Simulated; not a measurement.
# States layer by layer in B/W(100)

The density of states of B/W(100), projected onto the atoms of each layer (PBE, 6 × 6 k-points in the plane). Symbols along the top name the layers, the dashed line is the Fermi level. The brightest or darkest 1 % of values share one colour.

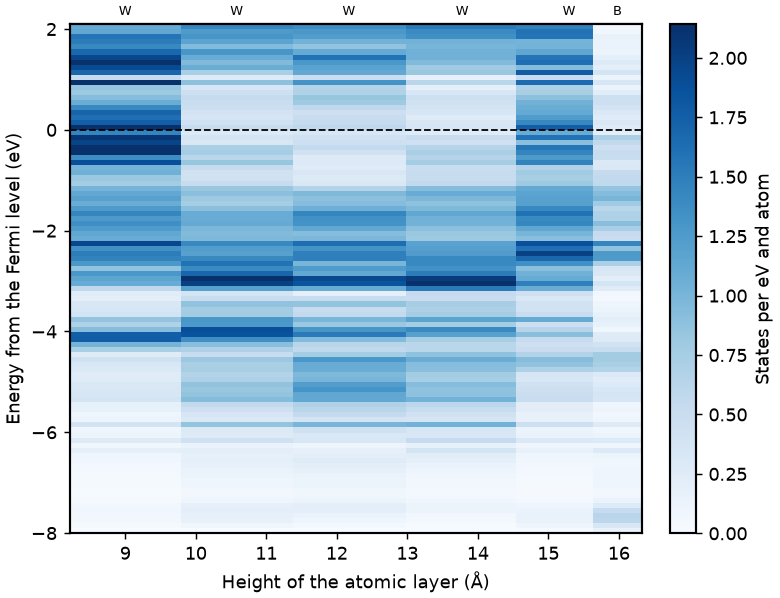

Within 1 eV of the Fermi level the W layer at 9.0 Å has the most states, 1.61 per eV and atom, and the B layer at 16.0 Å (one atom a cell, where full layers have four) the fewest, 0.40. There is one B atom to 39.9 Å² of surface. B sits on the upper face alone, in hollows; whether it would rather sit elsewhere isn't told here. The lower face is bare. Only some of the empty bands were computed, so the map stops below the last of them and may lack states near its top. Spin–orbit coupling is left out.

The run (relaxation of atoms and DOS, PBE, BW20, 21 atoms, k-mesh 6×6×1, cutoff 420 eV) took 5.3 min on 4 threads of Arm Neoverse V2, shared host.
